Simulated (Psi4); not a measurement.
## Polarizability calculation, with input and output: CH3P (part 1 of 2)

The run: polarizability calculation of CH3P (phosphethene), SMILES C=P. Method and program: CCSD/cc-pVDZ, RHF (Psi4 1.11).

The geometry comes from this level: GFN2-xTB.

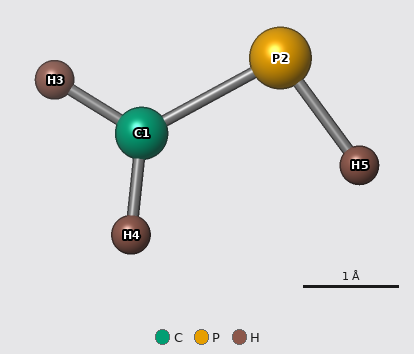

The structure (ball-and-stick view, seen at a tilt; atoms are numbered from 1 in the order of the input). Bond lengths as drawn: C–H 1.08 Å, C–P 1.66 Å and H–P 1.41 Å.

The input (ch3p.py):
```python
import psi4

psi4.set_memory(1600000000)
psi4.set_num_threads(1)
psi4.set_output_file('ch3p.out', False)

mol = psi4.geometry("""
0 1
C     -0.40721708    -0.93129483     0.17204067
P      1.40829950     1.46778808     1.07984620
H     -0.60367301    -2.56148597     1.37795050
H     -1.43779812    -0.99546993    -1.58136062
H      1.04038872     3.02046265    -1.04847675
units au
symmetry c1
""")

psi4.set_options({
    'puream': True,
    'scf_type': 'pk',
    'num_frozen_docc': 0,
    'omega': [589, 'nm'],
})

e_tot, wfn = psi4.properties("ccsd/cc-pVDZ", properties=['polarizability'], molecule=mol, return_wfn=True)
print(f'ccsd/cc-pVDZ energy: {e_tot:.10f} Eh')
for k, v in sorted(psi4.core.scalar_variables().items()):
    print(f'{k:45s} {v:18.10f}')
```

Command:
```bash
python ch3p.py
```

Output:
```
Psi4 1.11 release

    Primary   basis highest AM E, G, H:  7, 6, 3
    Auxiliary basis highest AM E, G, H:  7, 7, 4
    Onebody   basis highest AM E, G, H:  -, -, -
    Solid Harmonics ordering:            Gaussian

   => Loading Basis Set <=

    Name: CC-PVDZ
    Role: ORBITAL
    Keyword: BASIS

         ---------------------------------------------------------
                                   SCF
                              RHF Reference
                        1 Threads,   1525 MiB Core
         ---------------------------------------------------------

  ==> Geometry <==

    Molecular point group: c1
    Full point group: C1

    Geometry (in Bohr), charge = 0, multiplicity = 1:

       Center              X                  Y                   Z               Mass
    ------------   -----------------  -----------------  -----------------  -----------------
         C           -1.227370964142    -1.664962578289    -0.572562842550    12.000000000000
         P            0.588145615858     0.734120331711     0.335242687450    30.973761998420
         H           -1.423826894142    -3.295153718289     0.633346987450     1.007825032230
         H           -2.257952004142    -1.729137678289    -2.325964132550     1.007825032230
         H            0.220234835858     2.286794901711    -1.793080262550     1.007825032230

  Running in c1 symmetry.

  Rotational constants: A =      4.73488  B =      0.55227  C =      0.49458 [cm^-1]
  Rotational constants: A = 141947.98783  B =  16556.59062  C =  14827.17279 [MHz]
  Nuclear repulsion =   48.777190299222973

  Charge       = 0
  Multiplicity = 1
  Electrons    = 24
  Nalpha       = 12
  Nbeta        = 12

  ==> Algorithm <==

  SCF Algorithm Type is PK.
  DIIS enabled.
  MOM disabled.
  Fractional occupation disabled.
  Guess Type is SAD.
  Energy threshold   = 1.00e-10
  Density threshold  = 1.00e-10
  Integral threshold = 1.00e-12

  ==> Primary Basis <==

  Basis Set: CC-PVDZ
    Blend: CC-PVDZ
    Number of shells: 23
    Number of basis functions: 47
    Number of Cartesian functions: 49
    Spherical Harmonics?: true
    Max angular momentum: 2

  ==> Integral Setup <==

  Using in-core PK algorithm.
   Calculation information:
      Number of atoms:                   5
      Number of AO shells:              23
      Number of primitives:             87
      Number of atomic orbitals:        49
      Number of basis functions:        47

      Integral cutoff                 1.00e-12
      Number of threads:                 1

  Performing in-core PK
  Using 1273512 doubles for integral storage.
  We computed 38226 shell quartets total.
  Whereas there are 38226 unique shell quartets.

  ==> DiskJK: Disk-Based J/K Matrices <==

    J tasked:                  Yes
    K tasked:                  Yes
    wK tasked:                  No
    Memory [MiB]:             1144
    Schwarz Cutoff:          1E-12

  Minimum eigenvalue in the overlap matrix is 9.3683316313E-03.
  Reciprocal condition number of the overlap matrix is 2.1544707113E-03.
    Using symmetric orthogonalization.

  ==> Pre-Iterations <==

  SCF Guess: Superposition of Atomic Densities via on-the-fly atomic UHF (no occupation information).

   -------------------------
    Irrep   Nso     Nmo
   -------------------------
     A         47      47
   -------------------------
    Total      47      47
   -------------------------

  ==> Iterations <==

                        Total Energy        Delta E     RMS |[F,P]|

   @RHF iter SAD:  -379.74359012716099   -3.79744e+02   0.00000e+00
   @RHF iter   1:  -380.26103612991000   -5.17446e-01   5.38885e-03 DIIS/ADIIS
   @RHF iter   2:  -380.29680760170368   -3.57715e-02   3.11328e-03 DIIS/ADIIS
   @RHF iter   3:  -380.30879461690625   -1.19870e-02   6.17267e-04 DIIS/ADIIS
   @RHF iter   4:  -380.30992214301784   -1.12753e-03   2.12935e-04 DIIS/ADIIS
   @RHF iter   5:  -380.31003439510454   -1.12252e-04   8.06878e-05 DIIS
   @RHF iter   6:  -380.31006654462198   -3.21495e-05   2.68515e-05 DIIS
   @RHF iter   7:  -380.31007046220640   -3.91758e-06   4.95041e-06 DIIS
   @RHF iter   8:  -380.31007058000546   -1.17799e-07   9.05316e-07 DIIS
   @RHF iter   9:  -380.31007058313401   -3.12855e-09   1.85161e-07 DIIS
   @RHF iter  10:  -380.31007058326725   -1.33241e-10   4.08455e-08 DIIS
   @RHF iter  11:  -380.31007058327464   -7.38964e-12   9.50567e-09 DIIS
   @RHF iter  12:  -380.31007058327481   -1.70530e-13   1.80765e-09 DIIS
   @RHF iter  13:  -380.31007058327464    1.70530e-13   2.37828e-10 DIIS
   @RHF iter  14:  -380.31007058327458    5.68434e-14   6.13196e-11 DIIS
  Energy and wave function converged.

  ==> Post-Iterations <==

    Orbital Energies [Eh]
    ---------------------

    Doubly Occupied:

       1A    -79.943651     2A    -11.264060     3A     -7.487308
       4A     -5.380752     5A     -5.379841     6A     -5.379044
       7A     -0.982058     8A     -0.753889     9A     -0.614677
      10A     -0.521679    11A     -0.393944    12A     -0.359273

    Virtual:

      13A      0.076628    14A      0.165620    15A      0.220208
      16A      0.257457    17A      0.274458    18A      0.485013
      19A      0.548514    20A      0.584194    21A      0.602288
      22A      0.608492    23A      0.660785    24A      0.678845
      25A      0.749404    26A      0.759477    27A      0.771958
      28A      0.861592    29A      0.875681    30A      1.034087
      31A      1.082775    32A      1.110086    33A      1.208210
      34A      1.301299    35A      1.558717    36A      1.674777
      37A      1.704635    38A      1.741452    39A      1.780554
      40A      1.964771    41A      2.007681    42A      2.103311
      43A      2.112447    44A      2.330941    45A      2.450032
      46A      2.791235    47A      2.845622

    Final Occupation by Irrep:
              A
    DOCC [    12 ]
    NA   [    12 ]
    NB   [    12 ]

  @RHF Final Energy:  -380.31007058327458

   => Energetics <=

    Nuclear Repulsion Energy =             48.7771902992229727
    One-Electron Energy =                -621.2541699157186486
    Two-Electron Energy =                 192.1669090332210601
    Total Energy =                       -380.3100705832746371

Computation Completed

Properties will be evaluated at   0.000000,   0.000000,   0.000000 [a0]

Properties computed using the SCF density matrix

 Multipole Moments:

 ------------------------------------------------------------------------------------
     Multipole            Electronic (a.u.)      Nuclear  (a.u.)        Total (a.u.)
 ------------------------------------------------------------------------------------

 L = 1.  Multiply by 2.5417464519 to convert [e a0] to [Debye]
 Dipole X            :          1.7455037           -2.0035856           -0.2580819
 Dipole Y            :          1.5448374           -1.7154670           -0.1706296
 Dipole Z            :          1.6003777           -1.8924342           -0.2920564
 Magnitude           :                                                    0.4254617

 ------------------------------------------------------------------------------------

	total time  =          1 seconds =       0.02 minutes
 MINTS: Wrapper to libmints.

   Calculation information:
      Number of threads:                 1
      Number of atoms:                   5
      Number of AO shells:              23
      Number of SO shells:              23
      Number of primitives:             87
      Number of atomic orbitals:        49
      Number of basis functions:        47

      Number of irreps:                  1
      Integral cutoff                 1.00e-12
      Number of functions per irrep: [  47 ]

 OEINTS: Overlap, kinetic, potential, dipole, and quadrupole integrals
         stored in file 35.

      Computing two-electron integrals...done
      Computed 619035 non-zero two-electron integrals.
        Stored in file 33.

	Wfn Parameters:
	--------------------
	Wavefunction         = CCSD
	Number of irreps     = 1
	Number of MOs        = 47
	Number of active MOs = 47
	AO-Basis             = NONE
	Semicanonical        = false
	Reference            = RHF
	Print Level          = 1

	IRREP	# MOs	# FZDC	# DOCC	# SOCC	# VIRT	# FZVR
	-----	-----	------	------	------	------	------
	 A	   47	    0	    12	    0	    35	    0
	Transforming integrals...
	IWL integrals will be deleted.
	(OO|OO)...
	Presorting SO-basis two-electron integrals.
	Sorting File: SO Ints (nn|nn) nbuckets = 1
	Constructing frozen core operators
	Starting first half-transformation.
	Sorting half-transformed integrals.
	First half integral transformation complete.
	Starting second half-transformation.
	Two-electron integral transformation complete.
	(OO|OV)...
	Starting second half-transformation.
	Two-electron integral transformation complete.
	(OO|VV)...
	Starting second half-transformation.
	Two-electron integral transformation complete.
	(OV|OO)...
	Starting first half-transformation.
	Sorting half-transformed integrals.
	First half integral transformation complete.
	Starting second half-transformation.
	Two-electron integral transformation complete.
	(OV|OV)...
	Starting second half-transformation.
	Two-electron integral transformation complete.
	(OV|VV)...
	Starting second half-transformation.
	Two-electron integral transformation complete.
	(VV|OO)...
	Starting first half-transformation.
	Sorting half-transformed integrals.
	First half integral transformation complete.
	Starting second half-transformation.
	Two-electron integral transformation complete.
	(VV|OV)...
	Starting second half-transformation.
	Two-electron integral transformation complete.
	(VV|VV)...
	Starting second half-transformation.
	Two-electron integral transformation complete.
	Frozen core energy     =      0.00000000000000

	Size of irrep 0 of <ab|cd> integrals:      1.501 (MW) /     12.005 (MB)
	Total:                                     1.501 (MW) /     12.005 (MB)

	Size of irrep 0 of <ia|bc> integrals:      0.514 (MW) /      4.116 (MB)
	Total:                                     0.514 (MW) /      4.116 (MB)

	Size of irrep 0 of tijab amplitudes:       0.176 (MW) /      1.411 (MB)
	Total:                                     0.176 (MW) /      1.411 (MB)

	Nuclear Rep. energy          =     48.77719029922297
	SCF energy                   =   -380.31007058327458
	One-electron energy          =   -621.25416990946565
	Two-electron energy          =    192.16690902696720
	Reference energy             =   -380.31007058327543

	total time  =          0 seconds =       0.00 minutes
            **************************
            *                        *
            *        CCENERGY        *
            *                        *
            **************************

    Nuclear Rep. energy (wfn)     =   48.777190299222973
    SCF energy          (wfn)     = -380.310070583274580
    Reference energy    (file100) = -380.310070583275433

    Input parameters:
    -----------------
    Wave function   =     CCSD
    Reference wfn   =     RHF
    Brueckner       =     No
    Memory (Mbytes) =     1600.0
    Maxiter         =     50
    R_Convergence   =     1.0e-07
    E_Convergence   =     1.0e-08
    Restart         =     Yes
    DIIS            =     Yes
    AO Basis        =     NONE
    ABCD            =     NEW
    Cache Level     =     2
    Cache Type      =     LOW
    Print Level     =     1
    Num. of threads =     1
    # Amps to Print =     10
    Print MP2 Amps? =     No
    Analyze T2 Amps =     No
    Print Pair Ener =     No
    Local CC        =     No
    SCS-MP2         =     False
    SCSN-MP2        =     False
    SCS-CCSD        =     False
```

The Psi4 run behind this (5 atoms in its input) took 21 s on one thread of AMD EPYC 7R13 (Zen 3). The host was shared with other jobs, which can slow a run.
